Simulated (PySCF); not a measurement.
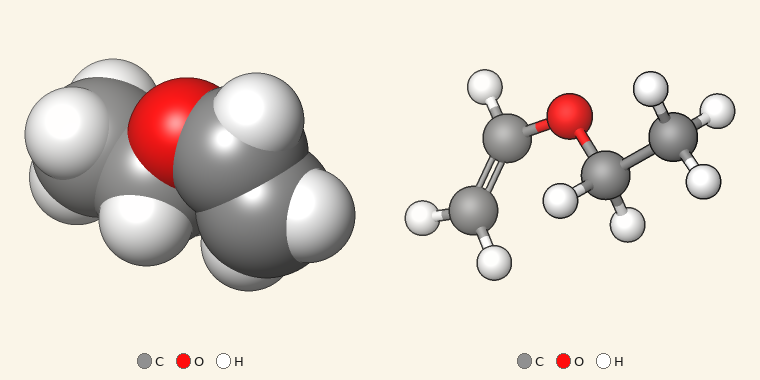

Both panels show the same species.

The geometry was computed by an optimisation with PBE0-D3(BJ)/def2-SVP. No frequency run is at hand to confirm it as a minimum.

What does the picture show?

It has 13 atoms: 4 carbon, 8 hydrogen and 1 oxygen (C₄H₈O). As SMILES it reads `C=COCC`. It has no ring. Among its groups: ether, alkene. Coordination: 2 C trigonal planar; 1 O bent; 2 C tetrahedral.

Cost: the PBE0-D3(BJ)/def2-SVP geometry optimisation behind this (13 atoms in its input) took 42 s on one thread of Arm Neoverse N1, with a peak memory of 0.44 GiB. The host was shared, so the time is rough.
